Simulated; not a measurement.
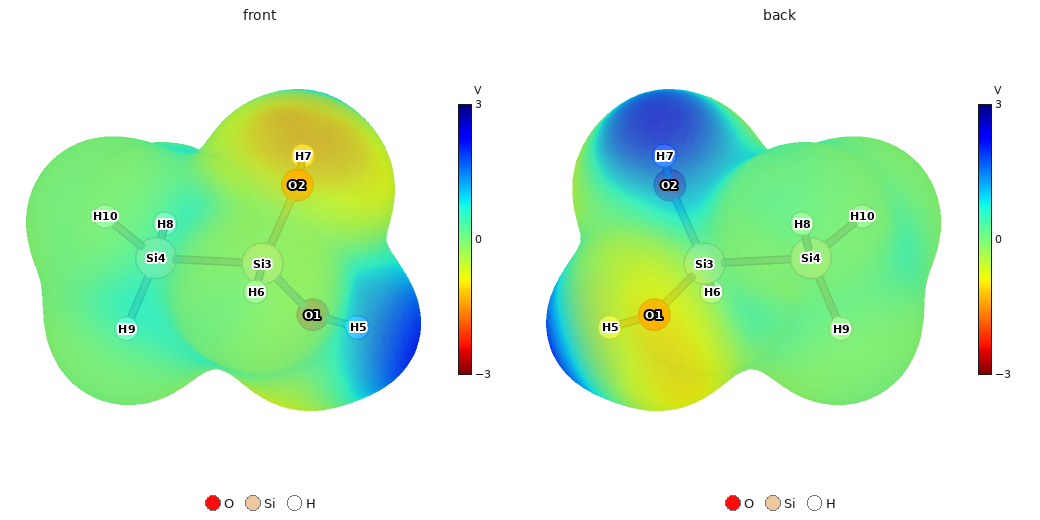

*H6O2Si2 (SMILES O[SiH](O)[SiH3]). The molecular electrostatic potential painted on the density surface at 0.001 e/bohr³, seen from the front and from behind; red is negative and blue positive.*

Geometry: B3LYP/6-31G*.

All numbers below come from isolated molecule in a Gaussian basis; Kohn-Sham density functional theory, functional PBE0.

Input

```
crystal:
  periodic: [false, false, false]
  atoms:
    - {symbol: O, position_ang: [0.343891, 1.206031, -2.977384]}
    - {symbol: O, position_ang: [-0.385880, 1.186098, -0.289826]}
    - {symbol: Si, position_ang: [0.616691, 0.551805, -1.465854]}
    - {symbol: Si, position_ang: [0.325567, -1.758111, -1.759318]}
    - {symbol: H, position_ang: [0.526362, 2.153497, -3.068612]}
    - {symbol: H, position_ang: [1.969086, 0.908283, -0.960017]}
    - {symbol: H, position_ang: [-1.329829, 0.994888, -0.388916]}
    - {symbol: H, position_ang: [-1.079275, -2.071651, -2.149438]}
    - {symbol: H, position_ang: [1.238040, -2.292581, -2.807485]}
    - {symbol: H, position_ang: [0.610303, -2.473213, -0.483082]}
basis:
  gaussian: {orbitals: def2-TZVPD}
total_charge: 0
hamiltonian: {xc: pbe0}
output: {forces: true, orbitals: {seedname: orbitals}}
```

Run with:

```sh
dft run input.yaml --threads 1 --pin off --max-ram 2610MiB --events-out events.jsonl --progress --plain --runs-dir runs
```

Where is the surface potential most negative and most positive?

The most negative region (about −1.1 V) lies over O2, the most positive (about +2.0 V) over H5 and H7. O2 is a likely acceptor of a hydrogen bond.

Timing: the run behind this (10 atoms in its input) took 11 s of wall time on one thread of Arm Neoverse V2. The host was shared, and the program was a development build.
